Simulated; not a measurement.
## Geometry relaxation of Fe₂Co₃ (part 1 of 3)

- system: Fe₂Co₃ (P1, 10 atoms in the cell)
- method: DFT PBE, scalar-relativistic, plane waves, PAW

The structure was made by a generator, so it may or may not be a known phase. The run did not end well. Figures and captions count atoms from 1; the log counts them from 0 in places.

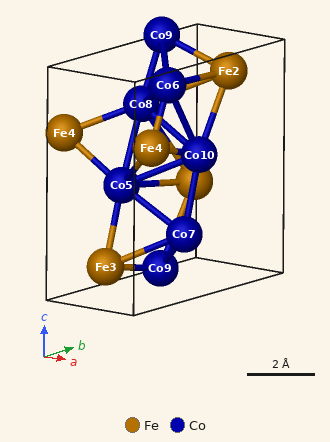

The structure as given in the input (ball-and-stick view of the cell of the calculation, set on other vectors, seen at an oblique angle; atoms are numbered from 1 in the order of the input). An atom can appear more than once, as a periodic image.

### Input
```yaml
crystal:
  lattice:
    - [-2.0516055486, -3.5944602219, -0.036661443]
    - [2.0448060958, 1.2450669122, 4.1487520345]
    - [-6.0987514838, 3.5620909856, 0.0316494914]
  atoms:
    - { symbol: Fe, position: [-0.0272063892, 0.0731727631, 0.3465736547], spin: 2.87 }
    - { symbol: Fe, position: [0.5492711053, 0.1248165207, 0.8607763307], spin: 2.87 }
    - { symbol: Fe, position: [0.4331633438, 0.846514167, 0.143077051], spin: 2.87 }
    - { symbol: Fe, position: [0.8972929238, 0.8732496931, 0.6926743184], spin: 2.87 }
    - { symbol: Co, position: [0.364657189, 0.6923746027, 0.4580297356], spin: 2.02 }
    - { symbol: Co, position: [0.8347526825, 0.6999928296, 0.9225044318], spin: 2.02 }
    - { symbol: Co, position: [0.7887804396, 0.4870731905, 0.2344859487], spin: 2.06 }
    - { symbol: Co, position: [0.2970500439, 0.4762292558, 0.7570881624], spin: 2.06 }
    - { symbol: Co, position: [0.1587648759, 0.3493520118, 0.0303134925], spin: 2.02 }
    - { symbol: Co, position: [0.7034737855, 0.3772249658, 0.5544768741], spin: 2.02 }
basis:
  ecutwfc: 420
kpoints:
  mp_grid: { grid: [6, 6, 4] }
hamiltonian:
  xc: pbe
scf:
  occupations: { method: gaussian, width: 0.2 }
  lower_state_search: "off"
output:
  forces: true
  stress: true
  eigenvalues: true
  populations: true
magnetization:
  spin_polarized: true
relax:
  adjacent_minimum: "off"
  f_tol: 0.025
  max_steps: 60
  cell: { stress_tol: 0.25 }
```

Command:
```bash
dft run input.yaml --threads 4 --pin off --max-ram 8192MiB --backend cpu --events-out ev --progress --plain --runs-dir out
```

### What the program printed
```
Engine: dft, aarch64-unknown-linux-gnu
Pseudopotentials: kind: paw
Pseudopotential: Fe, paw, valence charge 16, recommended cutoff 420 eV (normal), Fe.paw
Pseudopotential: Co, paw, valence charge 17, recommended cutoff 420 eV (normal), Co.paw
Functional definition: PBE
  parameter kappa = 0.804
  parameter beta = 0.06672455060314922
  exchange = pbe_x(kappa = kappa, mu = beta*pi^2/3)
  correlation = pbe_c(beta = beta)
Crystal: 10 atoms, lattice volume = 120.873 Å³
Basis set: ecut = 420 eV, 2345 PW (Γ), exchange–correlation on 60×72×96 points (8 copies of the dense FFT grid, shifted against one another)
Bands: 114, of which v1, the nominal top of the filled ones, is band 83 counted from 1 (82 counted from 0)
Symmetry: 1 space group operations
Space group: P1 (ITA 1), of the structure as read, at distance tolerance 4.9e-5 Å
Magnetic group: BNS 1.1 (UNI 1), of the structure as read, at distance tolerance 4.9e-5 Å
k-points: 76 of 144 (time reversal used)
Non-local potential: Fe, projectors of the file, l = 0: 3, l = 1: 2, l = 2: 3, l = 3: 1
Non-local potential: Co, projectors of the file, l = 0: 3, l = 1: 2, l = 2: 3, l = 3: 1
PAW form: soft (Blöchl's): semilocal exchange-correlation on the pseudo side does not see the compensation charge
PAW one-centre angular grid: Fe, 590 points (default); XC on 64 Gauss nodes
PAW one-centre angular grid: Co, 590 points (default); XC on 64 Gauss nodes
Initial density: superposition of atomic densities (chi_scale 0.1, normalization cell)
Starting moments: Σ|m| = 23.68 μB on 10 of 10 sites
Initial wavefunctions: pseudopotential atomic-orbital guess
Functional: x = pbe(κ = 0.804, μ = 0.2195149727645171), c = pbe(β = 0.06672455060314922)
SCF iter   1: F=—  HF=-48675.139128 eV  |F-HF|=—  |Δ(HF+E_count)|=         —  Δρ=8.33e-2 (↑2.69e-2 ↓8.33e-2)  dr2=1.96e1  dr2_m=1.65e0  M=20.884 μB ∫|m|=21.093 μB  β_m=0.30  ethr=3.10e-3  ⟨swp⟩=4.9  Hψ=52812  notcnv=0  defer=493
preconditioner: auto → Kerker (q_TF=auto, 2.876 Å⁻¹)  [metal: Δε(μ)=0.001 eV  Ē_g=8.266 eV  σ=0.200 eV  W_gap=0.00  n_scr=46 (ndim 8)  ℏωp=31.3 eV  f_vac=0.000  D(μ)=12.36/eV (n_scr^D=160)]
spin=Collinear: Kerker preconditioning applied to the charge; magnetization (m = ρ↑ − ρ↓) channel mixes plain (no charge-response kernel on spin).
SCF iter   2: F=—  HF=-48675.886225 eV  |F-HF|=—  |Δ(HF+E_count)|=   7.47e-1  Δρ=1.02e-1 (↑4.87e-2 ↓1.02e-1)  dr2=2.14e1  dr2_m=1.38e0  M=20.160 μB ∫|m|=20.590 μB  β_m=0.30  ethr=3.10e-3  ⟨swp⟩=2.6  Hψ=29111  notcnv=0  defer=2156
SCF iter   3: F=—  HF=-48675.314177 eV  |F-HF|=—  |Δ(HF+E_count)|=   5.72e-1  Δρ=4.67e-2 (↑1.46e-2 ↓4.67e-2)  dr2=5.62e0  dr2_m=6.25e-1  M=20.679 μB ∫|m|=21.242 μB  β_m=0.30  ethr=3.10e-3  ⟨swp⟩=2.2  Hψ=22750  notcnv=0  defer=2156
SCF iter   4: F=—  HF=-48675.313094 eV  |F-HF|=—  |Δ(HF+E_count)|=   1.08e-3  Δρ=6.71e-2 (↑2.11e-2 ↓6.71e-2)  dr2=8.30e0  dr2_m=7.63e-1  M=20.491 μB ∫|m|=21.202 μB  β_m=0.30  ethr=3.10e-3  ⟨swp⟩=2.0  Hψ=22100  notcnv=0  defer=2179
SCF iter   5: F=—  HF=-48675.010970 eV  |F-HF|=—  |Δ(HF+E_count)|=   3.02e-1  Δρ=1.58e-2 (↑1.41e-2 ↓1.58e-2)  dr2=3.09e-1  dr2_m=1.70e-1  M=20.559 μB ∫|m|=21.394 μB  β_m=0.30  ethr=3.10e-3  ⟨swp⟩=2.0  Hψ=17259  notcnv=0  defer=2179
SCF iter   6: F=—  HF=-48675.073809 eV  |F-HF|=—  |Δ(HF+E_count)|=   6.28e-2  Δρ=1.12e-2 (↑1.12e-2 ↓8.36e-3)  dr2=1.32e-1  dr2_m=7.41e-2  M=20.468 μB ∫|m|=21.403 μB  β_m=0.30  ethr=1.86e-4  ⟨swp⟩=1.5  Hψ=16927  notcnv=0  defer=2179
SCF iter   7: F=—  HF=-48675.107696 eV  |F-HF|=—  |Δ(HF+E_count)|=   3.39e-2  Δρ=1.21e-2 (↑7.53e-3 ↓1.21e-2)  dr2=1.72e-1  dr2_m=6.76e-2  M=20.507 μB ∫|m|=21.515 μB  β_m=0.30  ethr=7.97e-5  ⟨swp⟩=1.6  Hψ=17296  notcnv=0  defer=2179
SCF iter   8: F=—  HF=-48675.124056 eV  |F-HF|=—  |Δ(HF+E_count)|=   1.64e-2  Δρ=9.64e-3 (↑4.80e-3 ↓9.64e-3)  dr2=6.73e-2  dr2_m=4.58e-2  M=20.503 μB ∫|m|=21.575 μB  β_m=1.00  ethr=7.97e-5  ⟨swp⟩=1.0  Hψ=15838  notcnv=0  defer=2176
SCF iter   9: F=—  HF=-48675.141499 eV  |F-HF|=—  |Δ(HF+E_count)|=   1.74e-2  Δρ=3.90e-3 (↑2.40e-3 ↓3.90e-3)  dr2=1.99e-2  dr2_m=7.09e-3  M=20.466 μB ∫|m|=21.695 μB  β_m=0.30  ethr=4.05e-5  ⟨swp⟩=2.0  Hψ=19786  notcnv=0  defer=2176
SCF iter  10: F=—  HF=-48675.149684 eV  |F-HF|=—  |Δ(HF+E_count)|=   8.18e-3  Δρ=3.28e-3 (↑1.97e-3 ↓3.28e-3)  dr2=1.34e-2  dr2_m=4.76e-3  M=20.483 μB ∫|m|=21.727 μB  β_m=0.30  ethr=1.20e-5  ⟨swp⟩=1.0  Hψ=16607  notcnv=0  defer=2176
SCF iter  11: F=—  HF=-48675.154312 eV  |F-HF|=—  |Δ(HF+E_count)|=   4.63e-3  Δρ=2.28e-3 (↑1.55e-3 ↓2.28e-3)  dr2=4.12e-3  dr2_m=3.33e-3  M=20.490 μB ∫|m|=21.747 μB  β_m=0.30  ethr=8.10e-6  ⟨swp⟩=1.0  Hψ=15150  notcnv=0  defer=2176
Mixer restart at iter 11: flushing history
spin-set hold released at iteration 11 (site moments contracting): the magnetisation degrees of freedom join the quasi-Newton model from the next iteration; the mixer history was flushed
SCF iter  12: F=—  HF=-48675.157001 eV  |F-HF|=—  |Δ(HF+E_count)|=   2.69e-3  Δρ=2.01e-3 (↑1.36e-3 ↓2.01e-3)  dr2=4.01e-3  dr2_m=2.12e-3  M=20.497 μB ∫|m|=21.764 μB  β_m=0.47  ethr=2.48e-6  ⟨swp⟩=1.4  Hψ=17948  notcnv=0  defer=2176
SCF iter  13: F=—  HF=-48675.160374 eV  |F-HF|=—  |Δ(HF+E_count)|=   3.37e-3  Δρ=5.00e-3 (↑1.40e-3 ↓5.00e-3)  dr2=3.94e-2  dr2_m=5.87e-3  M=20.514 μB ∫|m|=21.797 μB  β_m=0.16  ethr=2.42e-6  ⟨swp⟩=2.0  Hψ=21518  notcnv=0  defer=2176  recentre
SCF iter  14: F=—  HF=-48675.159148 eV  |F-HF|=—  |Δ(HF+E_count)|=   1.23e-3  Δρ=1.40e-3 (↑1.06e-3 ↓1.40e-3)  dr2=3.35e-3  dr2_m=8.94e-4  M=20.508 μB ∫|m|=21.792 μB  β_m=0.27  ethr=2.42e-6  ⟨swp⟩=2.0  Hψ=20173  notcnv=0  defer=2176
SCF iter  15: F=—  HF=-48675.160137 eV  |F-HF|=—  |Δ(HF+E_count)|=   9.89e-4  Δρ=5.83e-4 (↑5.14e-4 ↓5.83e-4)  dr2=5.95e-4  dr2_m=2.24e-4  M=20.535 μB ∫|m|=21.845 μB  β_m=0.42  ethr=2.02e-6  ⟨swp⟩=2.0  Hψ=23158  notcnv=0  defer=2176
SCF iter  16: F=—  HF=-48675.160305 eV  |F-HF|=—  |Δ(HF+E_count)|=   1.68e-4  Δρ=5.74e-4 (↑3.21e-4 ↓5.74e-4)  dr2=6.84e-4  dr2_m=7.48e-5  M=20.539 μB ∫|m|=21.851 μB  β_m=0.37  ethr=3.58e-7  ⟨swp⟩=1.9  Hψ=22164  notcnv=0  defer=2176
SCF iter  17: F=—  HF=-48675.160297 eV  |F-HF|=—  |Δ(HF+E_count)|=   8.05e-6  Δρ=2.78e-4 (↑1.42e-4 ↓2.78e-4)  dr2=1.09e-4  dr2_m=2.43e-5  M=20.538 μB ∫|m|=21.850 μB  β_m=0.42  ethr=3.58e-7  ⟨swp⟩=1.0  Hψ=15151  notcnv=0  defer=2176
SCF iter  18: F=—  HF=-48675.160301 eV  |F-HF|=—  |Δ(HF+E_count)|=   4.47e-6  Δρ=3.39e-4 (↑8.75e-5 ↓3.39e-4)  dr2=2.00e-4  dr2_m=2.16e-5  M=20.538 μB ∫|m|=21.851 μB  β_m=0.41  ethr=6.55e-8  ⟨swp⟩=1.1  Hψ=15190  notcnv=0  defer=2176
SCF iter  19: F=—  HF=-48675.160296 eV  |F-HF|=—  |Δ(HF+E_count)|=   5.54e-6  Δρ=1.92e-4 (↑6.19e-5 ↓1.92e-4)  dr2=5.45e-5  dr2_m=8.81e-6  M=20.539 μB ∫|m|=21.853 μB  β_m=0.66  ethr=6.55e-8  ⟨swp⟩=1.0  Hψ=15150  notcnv=0  defer=2176
SCF iter  20: F=—  HF=-48675.160305 eV  |F-HF|=—  |Δ(HF+E_count)|=   8.98e-6  Δρ=2.19e-4 (↑9.10e-5 ↓2.19e-4)  dr2=1.05e-4  dr2_m=6.42e-6  M=20.541 μB ∫|m|=21.854 μB  β_m=0.66  ethr=3.28e-8  ⟨swp⟩=1.4  Hψ=17787  notcnv=0  defer=2176
SCF iter  21: F=—  HF=-48675.160302 eV  |F-HF|=—  |Δ(HF+E_count)|=   2.87e-6  Δρ=1.82e-4 (↑3.81e-5 ↓1.82e-4)  dr2=5.65e-5  dr2_m=6.05e-6  M=20.540 μB ∫|m|=21.854 μB  β_m=0.46  ethr=3.28e-8  ⟨swp⟩=1.4  Hψ=17553  notcnv=0  defer=2176
SCF iter  22: F=—  HF=-48675.160301 eV  |F-HF|=—  |Δ(HF+E_count)|=   1.07e-6  Δρ=1.14e-4 (↑3.61e-5 ↓1.14e-4)  dr2=2.49e-5  dr2_m=1.86e-6  M=20.541 μB ∫|m|=21.855 μB  β_m=0.35  ethr=3.28e-8  ⟨swp⟩=1.0  Hψ=15180  notcnv=0  defer=2176
SCF iter  23: F=—  HF=-48675.160300 eV  |F-HF|=—  |Δ(HF+E_count)|=   7.03e-7  Δρ=4.86e-5 (↑1.82e-5 ↓4.86e-5)  dr2=4.89e-6  dr2_m=3.52e-7  M=20.541 μB ∫|m|=21.854 μB  β_m=0.43  ethr=1.50e-8  ⟨swp⟩=1.0  Hψ=15150  notcnv=0  defer=2176
SCF iter  24: F=—  HF=-48675.160300 eV  |F-HF|=—  |Δ(HF+E_count)|=   1.96e-8  Δρ=3.06e-5 (↑1.09e-5 ↓3.06e-5)  dr2=1.52e-6  dr2_m=1.69e-7  M=20.541 μB ∫|m|=21.854 μB  β_m=0.40  ethr=2.95e-9  ⟨swp⟩=1.0  Hψ=15150  notcnv=0  defer=2176
SCF iter  25: F=—  HF=-48675.160300 eV  |F-HF|=—  |Δ(HF+E_count)|=   2.52e-8  Δρ=2.46e-5 (↑1.29e-5 ↓2.46e-5)  dr2=1.76e-6  dr2_m=6.66e-8  M=20.541 μB ∫|m|=21.854 μB  β_m=0.33  ethr=9.18e-10  ⟨swp⟩=1.1  Hψ=15274  notcnv=0  defer=2176
SCF iter  26: F=—  HF=-48675.160300 eV  |F-HF|=—  |Δ(HF+E_count)|=   3.32e-8  Δρ=1.82e-5 (↑7.39e-6 ↓1.82e-5)  dr2=6.86e-7  dr2_m=4.59e-8  M=20.541 μB ∫|m|=21.854 μB  β_m=0.25  ethr=9.18e-10  ⟨swp⟩=1.0  Hψ=15150  notcnv=0  defer=2176
iter 27 did not close the SCF: its close was put off until two iterations running show no level that it waits for move by more than its bar (scf_convergence_deferred on its scf_iter line)
SCF iter  27: F=-48675.160300 eV  HF=-48675.160300 eV  |F-HF|=2.97e-8  |Δ(HF+E_count)|=   2.75e-8  Δρ=6.01e-6 (↑2.42e-6 ↓6.01e-6)  dr2=4.07e-8  dr2_m=1.23e-8  M=20.541 μB ∫|m|=21.854 μB  β_m=0.32  ethr=6.02e-11  ⟨swp⟩=8.6  Hψ=78703  notcnv=0
SCF iter  28: F=—  HF=-48675.160300 eV  |F-HF|=—  |Δ(HF+E_count)|=   1.27e-9  Δρ=8.76e-6 (↑1.45e-6 ↓8.76e-6)  dr2=1.06e-7  dr2_m=1.85e-8  M=20.541 μB ∫|m|=21.854 μB  β_m=0.46  ethr=2.45e-11  ⟨swp⟩=1.0  Hψ=15151  notcnv=0
SCF iter  29: F=—  HF=-48675.160300 eV  |F-HF|=—  |Δ(HF+E_count)|=   5.50e-9  Δρ=9.56e-6 (↑2.77e-6 ↓9.56e-6)  dr2=1.44e-7  dr2_m=1.67e-8  M=20.541 μB ∫|m|=21.854 μB  β_m=0.34  ethr=2.45e-11  ⟨swp⟩=2.0  Hψ=17781  notcnv=0
SCF iter  30: F=-48675.160300 eV  HF=-48675.160300 eV  |F-HF|=1.07e-8  |Δ(HF+E_count)|=   5.17e-9  Δρ=2.71e-6 (↑5.64e-7 ↓2.71e-6)  dr2=1.21e-8  dr2_m=1.84e-9  M=20.541 μB ∫|m|=21.854 μB  ethr=2.45e-11  ⟨swp⟩=1.8  Hψ=46156  notcnv=0
SCF 1 converged in 30 iterations: F = -48675.160300 eV  dr2 = 1.21e-8
  greatest PAW one-centre occupation: 1.003 electrons in one spin orbital (limit 2), on the Fe atom at site 3 (counted from 0), in its partial waves of l = 1
relax step   1: F+E_penalty+E_count = -48675.16029991 eV  Δ(F+E_penalty+E_count) = +0.000e0 eV  max|allowed force component| = 5.624e0 eV/Å  Δτ_max = 0.0000 Å  P = +4.284 GPa  Ω = 120.873 Å³  (30 SCF iters, dr2 threshold 1.00e-7 eV, accepted)
Crystal: 10 atoms, lattice volume = 114.678 Å³
Basis set: ecut = 420 eV, 2249 PW (Γ), exchange–correlation on 60×72×96 points (8 copies of the dense FFT grid, shifted against one another)
Initial density: handed on by an earlier stage of this run
Starting moments: Σ|m| = 23.68 μB on 10 of 10 sites; this step starts from the density that it was given
Initial wavefunctions: those handed on with the density
iter 1 solved again at ethr=1.47e-3 eV; its pass at ethr=3.10e-3 eV (dr2=2.44e0 eV) is discarded
```

The PBE cell relaxation behind this (10 atoms in its input) was stopped at its time limit after 9.3 min of wall time on 4 threads of Arm Neoverse V1, with a peak memory of 1.7 GiB. The host was shared, so the time is rough. The program was a development build.
